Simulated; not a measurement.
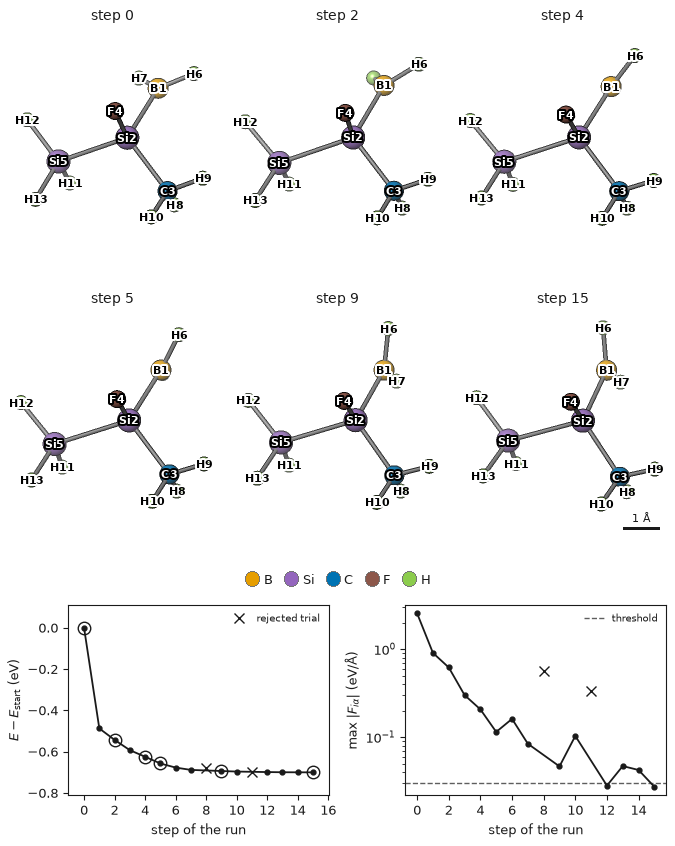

Frames of a relaxation of CH₈BFSi₂ (coarse preliminary run), marked on the history of the run. The picture is a ball-and-stick view, seen at a tilt.

The start comes from a force field.

These are results of RKS PBE-D4/def2-SVP, not measurements.

The input:
```yaml
crystal:
  periodic: [false, false, false]
  atoms:
    - {symbol: B, position_ang: [1.237800, -1.595900, 0.500500]}
    - {symbol: Si, position_ang: [0.422900, 0.219500, 0.303100]}
    - {symbol: C, position_ang: [-1.149800, 0.351800, 1.331600]}
    - {symbol: F, position_ang: [1.621800, 1.384200, 0.811000]}
    - {symbol: Si, position_ang: [-0.090800, 0.579000, -1.854000]}
    - {symbol: H, position_ang: [1.526700, -1.923300, 1.550300]}
    - {symbol: H, position_ang: [1.336200, -2.242000, -0.456000]}
    - {symbol: H, position_ang: [-1.816700, -0.388900, 1.001100]}
    - {symbol: H, position_ang: [-0.857700, 0.185900, 2.451800]}
    - {symbol: H, position_ang: [-1.549700, 1.366300, 1.260800]}
    - {symbol: H, position_ang: [-1.080500, -0.420000, -2.254400]}
    - {symbol: H, position_ang: [1.141900, 0.491800, -2.640300]}
    - {symbol: H, position_ang: [-0.721600, 1.956700, -1.990900]}
basis:
  gaussian: {orbitals: def2-SVP}
hamiltonian: {xc: pbe, dispersion: d4}
relax: {f_tol: 0.03, max_steps: 200}
```

Run as
```bash
dft run in.yaml --threads 4 --pin off --events-out ev --progress --plain --max-ram 10444MiB
```

### What happens along the run?

The largest move after the best rigid fit is that of H6, 1.40 Å. Largest moves by element: H 1.40 Å, F 0.28 Å, Si 0.18 Å, C 0.11 Å, B 0.05 Å. Near-neighbour distances that change, for instance: Si2–Si5 2.246 → 2.383 Å, Si2–F4 1.747 → 1.657 Å, B1–H6 1.137 → 1.217 Å, C3–H9 1.169 → 1.109 Å. Bond angles that change, for instance: B1–Si2–Si5 109.5° → 101.8°, H6–B1–H7 125.5° → 118.0°, B1–Si2–F4 107.3° → 114.3°. Among other motions, groups turn about B1–Si2 by about 75°. Over 13 accepted moves (15 points after the start) the energy falls by 0.700 eV. Largest force component: 2.5 eV/Å at the start, 0.027 eV/Å at the end. The line search rejected the trial steps at points 8, 11 of the run, counted from 0. The forces were under the threshold at step 12 (counted from 0), but the run went on from there. From step 0 to 2: H7 moves most (0.33 Å), energy −0.543 eV. From step 2 to 4: H6 moves most (0.37 Å), energy −0.082 eV. From step 4 to 5: H6 moves most (0.20 Å), energy −0.033 eV. From step 5 to 9: H6 moves most (0.50 Å), energy −0.036 eV. From step 9 to 15: H6 moves most (0.30 Å), energy −0.006 eV.

```
step  E − E(0), eV  largest force component, eV/Å      note
   0        0.0000                         2.5405          
   1       -0.4871                         0.9040          
   2       -0.5426                         0.6181          
   3       -0.5923                         0.2999          
   4       -0.6243                         0.2065          
   5       -0.6568                         0.1145          
   6       -0.6767                         0.1611          
   7       -0.6879                         0.0841          
   8       -0.6798                         0.5639  rejected
   9       -0.6933                         0.0465          
  10       -0.6959                         0.1031          
  11       -0.6957                         0.3362  rejected
  12       -0.6984                         0.0281          
  13       -0.6993                         0.0469          
  14       -0.6996                         0.0423          
  15       -0.6998                         0.0273
```

Cost: the run behind this (13 atoms in its input) took 21 s of wall time on 4 threads of Arm Neoverse V2. The host was shared with other jobs. The program was a development build.
